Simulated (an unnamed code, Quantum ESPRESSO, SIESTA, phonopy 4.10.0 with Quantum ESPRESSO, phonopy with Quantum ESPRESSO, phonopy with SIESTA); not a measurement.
**TlZnCl3 (Pm-3m): zone-centre modes from displaced atoms**

Is this structure of TlZnCl3 (Pm-3m) stable at the zone centre?

Program: Quantum ESPRESSO 7.5. Level of theory: DFT PBE, scalar-relativistic, plane waves, JTH PAW pseudopotentials (first level). Results are calculated unless marked as measured.

The structure was built from a prototype and need not be the compound's stable phase.

### 1. The starting structure

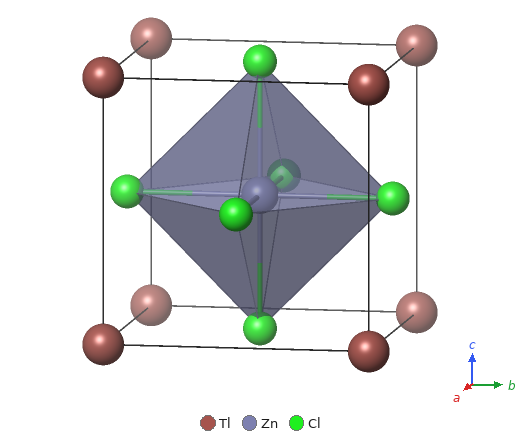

The cell as given, slightly off an axis (thallium brown, zinc blue, chlorine green). Some periodic images of atoms are drawn too.

### 2. A probe with smearing

A cheap run with smearing and empty bands tells whether the crystal has a gap, which sets the smearing width and the k meshes later on.

This step: DFT PBE, scalar-relativistic, plane waves, PAW; PAW set soft_1 (unnamed code).

Input file input.yaml:

```yaml
crystal:
  lattice:
    - [4.998, 0.0, 0.0]
    - [0.0, 4.998, 0.0]
    - [0.0, 0.0, 4.998]
  atoms:
    - { symbol: Tl, position: [0.0, 0.0, 0.0] }
    - { symbol: Zn, position: [0.5, 0.5, 0.5] }
    - { symbol: Cl, position: [0.5, 0.5, 0.0] }
    - { symbol: Cl, position: [0.5, 0.0, 0.5] }
    - { symbol: Cl, position: [0.0, 0.5, 0.5] }
kpoints:
  mp_grid: { grid: [4, 4, 4] }
hamiltonian:
  xc: pbe
  pseudopotentials: { kind: paw, paw: { folder: soft_1 } }
scf:
  occupations: { method: gaussian, width: 0.1 }
output:
  forces: true
  stress: true
  eigenvalues: true
```

On the command line:

```bash
dft run input.yaml --threads 4 --pin off --max-ram 9216MiB --backend cpu --events-out ev --progress --plain --runs-dir out
```

Numbers of over 12 decimals in the logs are rounded to 6 here.

The log of the run:

```text
Engine: dft, x86_64-unknown-linux-gnu
Pseudopotentials: kind: paw
Pseudopotential: Tl, paw, valence charge 13, recommended cutoff 420 eV (normal), soft_1/Tl.paw
Pseudopotential: Zn, paw, valence charge 12, recommended cutoff 420 eV (normal), soft_1/Zn.paw
Pseudopotential: Cl, paw, valence charge 7, recommended cutoff 420 eV (normal), soft_1/Cl.paw
Functional definition: PBE
  parameter kappa = 0.804
  parameter beta = 0.066725
  exchange = pbe_x(kappa = kappa, mu = beta*pi^2/3)
  correlation = pbe_c(beta = beta)
Crystal: 5 atoms, lattice volume = 124.850 Å³
Basis set: ecut = 420 eV, 2469 PW (Γ), exchange–correlation on 72×72×72 points (8 copies of the dense FFT grid, shifted against one another)
Bands: 28, of which v1, the nominal top of the filled ones, is band 23 counted from 1 (22 counted from 0)
Symmetry: 48 space group operations
Space group: Pm-3m (ITA 221), of the structure as read, at distance tolerance 5.0e-5 Å
[...]
--- Forces (eV/Å), atoms counted from 1 ---
  atom   1  Tl    -0.00000000    -0.00000000     0.00000000
  atom   2  Zn     0.00000000     0.00000000     0.00000000
  atom   3  Cl     0.00000000     0.00000000     0.00000000
  atom   4  Cl     0.00000000     0.00000000     0.00000000
  atom   5  Cl     0.00000000     0.00000000     0.00000000
  max |Σ_I F_I| component: 5.61e-29 eV/Å
--- Stress (GPa, compression-positive) ---
       -0.467215       0.000000       0.000000
        0.000000      -0.467215       0.000000
        0.000000       0.000000      -0.467215
  P = ⅓ Tr σ = -0.4672 GPa (-4.672 kbar)
--- Band table (eV; the first three rows and the last of 10) ---
  k-point 0: bands = [... 19 lower, 2.7287, 2.8497, 2.8497, 2.8497, 4.9019, 10.3436, 10.3436, 10.3436, ... 1 higher]
  k-point 1: bands = [... 19 lower, 2.6547, 2.8502, 2.8502, 2.8638, 6.1785, 8.7815, 9.8155, 9.8155, ... 1 higher]
  k-point 2: bands = [... 19 lower, 2.5838, 2.8979, 2.8979, 3.2872, 7.5584, 7.8902, 9.4471, 9.4471, ... 1 higher]
  k-point 9: bands = [... 19 lower, 3.3377, 3.4611, 3.4611, 3.4611, 9.9268, 9.9268, 9.9268, 10.0425, ... 1 higher]
[key lines of the parts left out:]
SCF converged after 9 iterations
Free energy (F): -18008.963557 eV
Fermi energy:    4.192342 eV
```

Elapsed: 0.41 s, on 4 threads of AMD EPYC 9B45 (Zen 5), shared host; peak memory 0.46 GiB; 1.2 s of CPU time.

Worked out from the results:

| Item | Value |
| --- | --- |
| pressure | -0.4672 GPa |
| gap on the k-mesh | 1.433 eV |
| volume per atom | 24.97 Å³ |

A gap of 1.4 eV opens on this mesh, so the crystal is taken as an insulator; the start stands at -0.47 GPa.

### 3. Relaxing the cell, Quantum ESPRESSO PBE

A level has its own equilibrium cell, which is sought here. Plane waves with JTH PAW potentials: the basis doesn't move with the atoms and converges with the cutoff.

This step: DFT PBE, scalar-relativistic, plane waves, JTH PAW pseudopotentials (Quantum ESPRESSO 7.5).

Input file relax.py:

```python
import os
import numpy as np
from ase.io import read, write
from ase.calculators.espresso import Espresso, EspressoProfile
from ase.constraints import FixSymmetry
from ase.optimize import BFGS
from ase.filters import FrechetCellFilter

def calculator(label):
    return Espresso(profile=EspressoProfile(command='mpirun -n 4 pw.x -nk 4', pseudo_dir=os.path.abspath('pseudo')), directory=label,
                    pseudopotentials={'Tl': 'Tl.upf', 'Zn': 'Zn.upf', 'Cl': 'Cl.upf'}, kpts=(6, 6, 6),
                    input_data=dict(ecutwfc=68.0, ecutrho=340.0, occupations='smearing', smearing='gaussian', degauss=0.002, conv_thr=1e-10,
                                    mixing_beta=0.7, electron_maxstep=200, tprnfor=True, tstress=True))

atoms = read('POSCAR')
atoms.set_constraint(FixSymmetry(atoms, symprec=1e-3))
atoms.calc = calculator('relax')
opt = BFGS(FrechetCellFilter(atoms), trajectory='relax.traj')
if not opt.run(fmax=0.002, steps=80):
    raise RuntimeError('relaxation not converged')
print('cell', atoms.cell.cellpar().round(4), 'volume per atom', round(atoms.get_volume() / len(atoms), 4))
```

Input file POSCAR:

```
Tl Zn Cl
 1.0000000000000000
     4.9980000000000002    0.0000000000000000    0.0000000000000000
     0.0000000000000000    4.9980000000000002    0.0000000000000000
     0.0000000000000000    0.0000000000000000    4.9980000000000002
 Tl  Zn  Cl 
   1   1   3
Direct
  0.0000000000000000  0.0000000000000000  0.0000000000000000
  0.5000000000000000  0.5000000000000000  0.5000000000000000
  0.5000000000000000  0.5000000000000000  0.0000000000000000
  0.5000000000000000  0.0000000000000000  0.5000000000000000
  0.0000000000000000  0.5000000000000000  0.5000000000000000
```

On the command line:

```bash
python relax.py
```

The log of the run:

```text
[clock times left out]
Step          Energy          fmax
BFGS:    0   -17945.800825        0.070522
BFGS:    1   -17945.801049        0.067661
BFGS:    2   -17945.802945        0.012107
BFGS:    3   -17945.802932        0.001268
cell [ 4.9768  4.9768  4.9768 90.     90.     90.    ] volume per atom 24.6541
```

Step by step:

```
step  energy less that of the first step (eV)  volume (Å³)
   1                                   0.0000       124.85
   2                                  -0.0002       124.77
   3                                  -0.0021       123.00
   4                                  -0.0021       123.27
```

```csv
"conventional cell, symmetrised",before,after,change
a (Å),4.998,4.977,-0.4 %
b (Å),4.998,4.977,-0.4 %
c (Å),4.998,4.977,-0.4 %
volume (Å³/atom),24.97,24.65,-1.3 %
```

Final coordinates:

```cif
data_structure
_symmetry_space_group_name_H-M 'P 1'
_symmetry_Int_Tables_number 1
_cell_length_a 4.9768
_cell_length_b 4.9768
_cell_length_c 4.9768
_cell_angle_alpha 90.000
_cell_angle_beta 90.000
_cell_angle_gamma 90.000
_cell_volume 123.27
loop_
_atom_site_label
_atom_site_type_symbol
_atom_site_fract_x
_atom_site_fract_y
_atom_site_fract_z
_atom_site_occupancy
Tl1 Tl 0.00000 0.00000 0.00000 1
Zn2 Zn 0.50000 0.50000 0.50000 1
Cl3 Cl 0.50000 0.50000 0.00000 1
Cl4 Cl 0.50000 0.00000 0.50000 1
Cl5 Cl 0.00000 0.50000 0.50000 1
```

Numbers from this step:

| Item | Value |
| --- | --- |
| volume per atom | 24.65 Å³ |

The cutoff is raised for this step, since the stress converges more slowly than the forces and a low one would shrink the cell.

### 4. Displaced cells, Quantum ESPRESSO PBE (own cell)

At the zone centre all cells move alike, so single atoms of the unit cell are moved, by 0.02 Å along the few directions that symmetry leaves unlike.

Input file forces.py:

```python
import os
import numpy as np
from ase.io import read, write
from ase.calculators.espresso import Espresso, EspressoProfile
from glob import glob

def calculator(label):
    return Espresso(profile=EspressoProfile(command='mpirun -n 4 pw.x -nk 4', pseudo_dir=os.path.abspath('pseudo')), directory=label,
                    pseudopotentials={'Tl': 'Tl.upf', 'Zn': 'Zn.upf', 'Cl': 'Cl.upf'}, kpts=(6, 6, 6),
                    input_data=dict(ecutwfc=50.0, ecutrho=250.0, occupations='smearing', smearing='gaussian', degauss=0.002, conv_thr=1e-10,
                                    mixing_beta=0.7, electron_maxstep=200, tprnfor=True, tstress=False))

forces = []
for name in sorted(glob('POSCAR-*')):
    atoms = read(name, format='vasp')
    atoms.calc = calculator(name.replace('POSCAR', 'disp'))
    forces.append(atoms.get_forces())
    print(name, 'energy', round(atoms.get_potential_energy(), 6), 'eV  largest force', round(float(abs(forces[-1]).max()), 5), 'eV/A', flush=True)
np.save('forces.npy', np.array(forces))
```

Input file POSCAR:

```
Tl Zn Cl
 1.0000000000000000
     4.9768355999999985    0.0000000000000000    0.0000000000000000
     0.0000000000000000    4.9768355999999985    0.0000000000000000
     0.0000000000000000    0.0000000000000000    4.9768355999999985
 Tl  Zn  Cl 
   1   1   3
Direct
  0.0000000000000000  0.0000000000000000  0.0000000000000000
  0.5000000000000000  0.5000000000000000  0.5000000000000000
  0.5000000000000000  0.5000000000000000  0.0000000000000000
  0.5000000000000000  0.0000000000000000  0.5000000000000000
  0.0000000000000000  0.5000000000000000  0.5000000000000000
```

Input file displace.py:

```python
import phonopy
from phonopy.interface.calculator import read_crystal_structure, write_supercells_with_displacements

cell, info = read_crystal_structure('POSCAR', interface_mode='vasp')
ph = phonopy.Phonopy(cell, supercell_matrix=[1, 1, 1], primitive_matrix='P')
ph.generate_displacements(distance=0.02)
write_supercells_with_displacements('vasp', ph.supercell, ph.supercells_with_displacements)
ph.save('phonopy_disp.yaml')
print(len(ph.supercells_with_displacements), 'displaced supercells of', len(ph.supercell), 'atoms')
```

On the command line:

```bash
python displace.py
python forces.py
```

The log of the run:

```text
POSCAR-001 energy -17945.776337 eV  largest force 0.00538 eV/A
POSCAR-002 energy -17945.77639 eV  largest force 0.02208 eV/A
POSCAR-003 energy -17945.775869 eV  largest force 0.05858 eV/A
```

The largest force components lie between 0.0054 and 0.059 eV/Å. The forces are taken at 50 Ry, well under the cutoff of the relaxation, so they carry a larger basis error.

### 5. Force constants by phonopy, Quantum ESPRESSO PBE (own cell)

Forces over shifts give the constants, symmetry fills in the rest, and the drift of the forces is removed so that the acoustic modes vanish at Γ.

Input file phonons.py:

```python
import numpy as np
import phonopy

ph = phonopy.load('phonopy_disp.yaml', produce_fc=False, is_nac=False)
f = np.load('forces.npy')
ph.forces = f - f.mean(axis=1, keepdims=True)
ph.produce_force_constants()
ph.symmetrize_force_constants()
ph.run_qpoints([[0, 0, 0]])
print('THz', np.round(ph.qpoints.frequencies[0], 3))
ph.set_irreps([0, 0, 0], degeneracy_tolerance=0.05)
ph.show_irreps()
```

On the command line:

```bash
python phonons.py
```

The log of the run:

```text
THz [-0.828 -0.828 -0.828 -0.     0.     0.     0.78   0.78   0.78   2.641
  2.641  2.641  6.069  6.069  6.069]

-------------------------------
  Irreducible representations
-------------------------------
q-point: [0. 0. 0.]
Point group: m-3m
Point group at q-point: m-3m

Original rotation matrices:

     1         2         3         4         5         6
 --------  --------  --------  --------  --------  --------
  1  0  0  -1  0  0   0 -1  0   0  1  0  -1  0  0   1  0  0
  0  1  0   0 -1  0   1  0  0  -1  0  0   0 -1  0   0  1  0
  0  0  1   0  0 -1   0  0  1   0  0 -1   0  0  1   0  0 -1

     7         8         9        10        11        12
 --------  --------  --------  --------  --------  --------
  0  1  0   0 -1  0   1  0  0  -1  0  0   0 -1  0   0  1  0
 -1  0  0   1  0  0   0 -1  0   0  1  0  -1  0  0   1  0  0
  0  0  1   0  0 -1   0  0 -1   0  0  1   0  0 -1   0  0  1

    13        14        15        16        17        18
 --------  --------  --------  --------  --------  --------
 -1  0  0   1  0  0   0  1  0   0 -1  0   0  0  1   0  0 -1
  0  1  0   0 -1  0   1  0  0  -1  0  0   1  0  0  -1  0  0
  0  0 -1   0  0  1   0  0 -1   0  0  1   0  1  0   0 -1  0

    19        20        21        22        23        24
 --------  --------  --------  --------  --------  --------
  0  0  1   0  0 -1   0  0  1   0  0 -1   0  0  1   0  0 -1
  0 -1  0   0  1  0  -1  0  0   1  0  0   0  1  0   0 -1  0
  1  0  0  -1  0  0   0 -1  0   0  1  0  -1  0  0   1  0  0

    25        26        27        28        29        30
 --------  --------  --------  --------  --------  --------
  0  0 -1   0  0  1   0  0 -1   0  0  1   0  0 -1   0  0  1
  1  0  0  -1  0  0   0 -1  0   0  1  0  -1  0  0   1  0  0
  0 -1  0   0  1  0  -1  0  0   1  0  0   0  1  0   0 -1  0

    31        32        33        34        35        36
 --------  --------  --------  --------  --------  --------
  0  0 -1   0  0  1   0  1  0   0 -1  0   1  0  0  -1  0  0
[...]
37        38        39        40        41        42
 --------  --------  --------  --------  --------  --------
[...]
43        44        45        46        47        48
 --------  --------  --------  --------  --------  --------
[...]
Transformation matrix:

 1.000  0.000  0.000
 0.000  1.000  0.000
 0.000  0.000  1.000

Rotation matrices after transformation matrix:

     E         i        C4        S4       C4^2       sgh
 --------  --------  --------  --------  --------  --------
[...]
C4        S4       C4^2       sgh       C2        sgd
 --------  --------  --------  --------  --------  --------
[...]
C4^2       sgh       C2        sgd       C3        S6
 --------  --------  --------  --------  --------  --------
[...]
C2        sgd       C3        S6        C4        S4
 --------  --------  --------  --------  --------  --------
[...]
C3        S6        C2        sgd       C3        S6
 --------  --------  --------  --------  --------  --------
[...]
C4        S4        C3        S6        C4        S4
 --------  --------  --------  --------  --------  --------
[...]
0  1  0   0 -1  0   0  0  1   0  0 -1   0  0  1   0  0 -1
  1  0  0  -1  0  0   1  0  0  -1  0  0   0 -1  0   0  1  0

    C3        S6        C2        sgd       C3        S6
 --------  --------  --------  --------  --------  --------
  0 -1  0   0  1  0  -1  0  0   1  0  0   0 -1  0   0  1  0
  0  0  1   0  0 -1   0  0  1   0  0 -1   0  0 -1   0  0  1
 -1  0  0   1  0  0   0  1  0   0 -1  0   1  0  0  -1  0  0

    C2        sgd       C3        S6        C4        S4
 --------  --------  --------  --------  --------  --------
 -1  0  0   1  0  0   0  1  0   0 -1  0   1  0  0  -1  0  0
  0  0 -1   0  0  1   0  0 -1   0  0  1   0  0 -1   0  0  1
  0 -1  0   0  1  0  -1  0  0   1  0  0   0  1  0   0 -1  0

Character table:

  1 (  -0.828): T1u
    ( 3,   0.0) ( 3, 180.0) ( 1,   0.0) ( 1, 180.0) ( 1, 180.0) ( 1,   0.0)
    ( 1,   0.0) ( 1, 180.0) ( 1, 180.0) ( 1,   0.0) ( 1, 180.0) ( 1,   0.0)
    ( 1, 180.0) ( 1,   0.0) ( 1, 180.0) ( 1,   0.0) ( 0,   0.0) ( 0,   0.0)
    ( 1, 180.0) ( 1,   0.0) ( 0,   0.0) ( 0,   0.0) ( 1,   0.0) ( 1, 180.0)
    ( 0,   0.0) ( 0,   0.0) ( 1, 180.0) ( 1,   0.0) ( 0,   0.0) ( 0,   0.0)
    ( 1,   0.0) ( 1, 180.0) ( 0,   0.0) ( 0,   0.0) ( 1,   0.0) ( 1, 180.0)
    ( 0,   0.0) ( 0,   0.0) ( 1, 180.0) ( 1,   0.0) ( 0,   0.0) ( 0,   0.0)
    ( 1, 180.0) ( 1,   0.0) ( 0,   0.0) ( 0,   0.0) ( 1,   0.0) ( 1, 180.0)

  4 (  -0.000): T1u
    ( 3,   0.0) ( 3, 180.0) ( 1,   0.0) ( 1, 180.0) ( 1, 180.0) ( 1,   0.0)
    ( 1,   0.0) ( 1, 180.0) ( 1, 180.0) ( 1,   0.0) ( 1, 180.0) ( 1,   0.0)
    ( 1, 180.0) ( 1,   0.0) ( 1, 180.0) ( 1,   0.0) ( 0,   0.0) ( 0,   0.0)
    ( 1, 180.0) ( 1,   0.0) ( 0,   0.0) ( 0,   0.0) ( 1,   0.0) ( 1, 180.0)
    ( 0,   0.0) ( 0,   0.0) ( 1, 180.0) ( 1,   0.0) ( 0,   0.0) ( 0,   0.0)
    ( 1,   0.0) ( 1, 180.0) ( 0,   0.0) ( 0,   0.0) ( 1,   0.0) ( 1, 180.0)
    ( 0,   0.0) ( 0,   0.0) ( 1, 180.0) ( 1,   0.0) ( 0,   0.0) ( 0,   0.0)
    ( 1, 180.0) ( 1,   0.0) ( 0,   0.0) ( 0,   0.0) ( 1,   0.0) ( 1, 180.0)

  7 (   0.780): T1u
[...]
10 (   2.641): T2u
[...]
13 (   6.069): T1u
    ( 3,   0.0) ( 3, 180.0) ( 1,   0.0) ( 1, 180.0) ( 1, 180.0) ( 1,   0.0)
    ( 1,   0.0) ( 1, 180.0) ( 1, 180.0) ( 1,   0.0) ( 1, 180.0) ( 1,   0.0)
    ( 1, 180.0) ( 1,   0.0) ( 1, 180.0) ( 1,   0.0) ( 0,   0.0) ( 0,   0.0)
    ( 1, 180.0) ( 1,   0.0) ( 0,   0.0) ( 0,   0.0) ( 1,   0.0) ( 1, 180.0)
    ( 0,   0.0) ( 0,   0.0) ( 1, 180.0) ( 1,   0.0) ( 0,   0.0) ( 0,   0.0)
    ( 1,   0.0) ( 1, 180.0) ( 0,   0.0) ( 0,   0.0) ( 1,   0.0) ( 1, 180.0)
    ( 0,   0.0) ( 0,   0.0) ( 1, 180.0) ( 1,   0.0) ( 0,   0.0) ( 0,   0.0)
    ( 1, 180.0) ( 1,   0.0) ( 0,   0.0) ( 0,   0.0) ( 1,   0.0) ( 1, 180.0)
```

Numbers from this step:

| Item | Value |
| --- | --- |
| highest optical zone-centre mode (no LO-TO term) | 202.4 cm⁻¹ |
| lowest optical zone-centre mode | -27.63 cm⁻¹ |

No LO-TO term; unit eigenvectors of the mass-weighted matrix. The modes at Γ (shares of kinetic energy by element, %) (negative means imaginary):

| mode | frequency (cm⁻¹) | symmetry | Tl % | Zn % | Cl % |
| --- | --- | --- | --- | --- | --- |
| 1 | -27.6 | T1u | 0 | 52 | 47 |
| 2 | -27.6 | T1u | 0 | 52 | 47 |
| 3 | -27.6 | T1u | 0 | 52 | 47 |
| 4 | 0.0 | T1u | 54 | 17 | 28 |
| 5 | 0.0 | T1u | 54 | 17 | 28 |
| 6 | 0.0 | T1u | 54 | 17 | 28 |
| 7 | 26.0 | T1u | 45 | 27 | 28 |
| 8 | 26.0 | T1u | 45 | 27 | 28 |
| 9 | 26.0 | T1u | 45 | 27 | 28 |
| 10 | 88.1 | T2u | 0 | 0 | 100 |
| 11 | 88.1 | T2u | 0 | 0 | 100 |
| 12 | 88.1 | T2u | 0 | 0 | 100 |
| 13 | 202.4 | T1u | 0 | 3 | 97 |
| 14 | 202.4 | T1u | 0 | 3 | 97 |
| 15 | 202.4 | T1u | 0 | 3 | 97 |

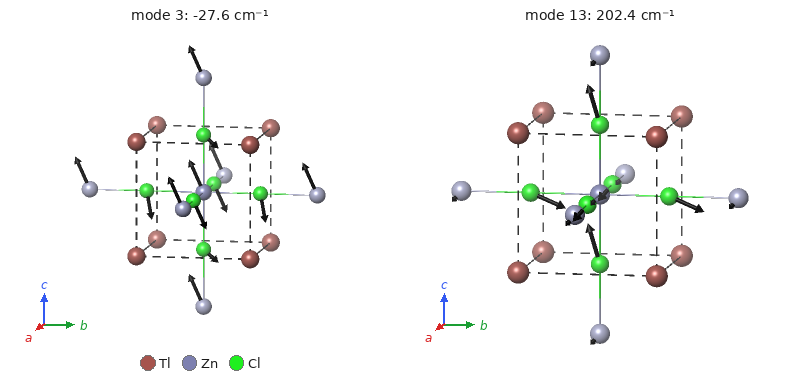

Displacement patterns of modes 3 and 13 at Γ; arrows are exaggerated. Some periodic images of atoms are drawn too.

The lowest optical mode at Γ is imaginary, 28i cm⁻¹.

### 6. Outcome

```
space group after relaxation                                   : Pm-3m
highest optical zone-centre mode (no LO-TO term) (first level) : 202.4 cm⁻¹
```

What this shows: With Quantum ESPRESSO PBE the optical modes of TlZnCl3 at the zone centre run from 28i to 202 cm⁻¹, so the structure is a saddle point at this level. Without the LO-TO term the highest polar mode is the transverse one. Run on this crystal but set aside and not shown: SIESTA PBE DZP (a faulty published potential; it missed the first level by 17 % in the root mean square); SIESTA PBE TZP (a faulty published potential; it missed the first level by 17 % in the root mean square). No LO-TO term was added to the displaced-cell results, so polar modes near Γ lack their splitting. Left out of this account: PBE with numerical atomic orbitals (DZP), PseudoDojo NC converted to PSML, since a potential file or the pair correction is known to be faulty here; PBE with numerical atomic orbitals (TZP), PseudoDojo NC converted to PSML, since a potential file or the pair correction is known to be faulty here. What is said of the levels holds for those shown. These are harmonic frequencies at zero temperature: anharmonic shifts and linewidths and thermal expansion are left out. Spin-orbit coupling is left out, which can matter for the heavy elements here. The structure is a hypothetical one, built on a prototype.

[Host names and launcher messages were left out of these logs when they were recorded.]

[Logs are printed without paths, hosts, clocks, repeated set-up lines and the standing remarks that a program may print on its own settings, such as how far it seeks lower states.]

[Hosts, paths, dates, database ids (printed as entryN), source tags and the programs' standing remarks are cut or masked in the printed files.]
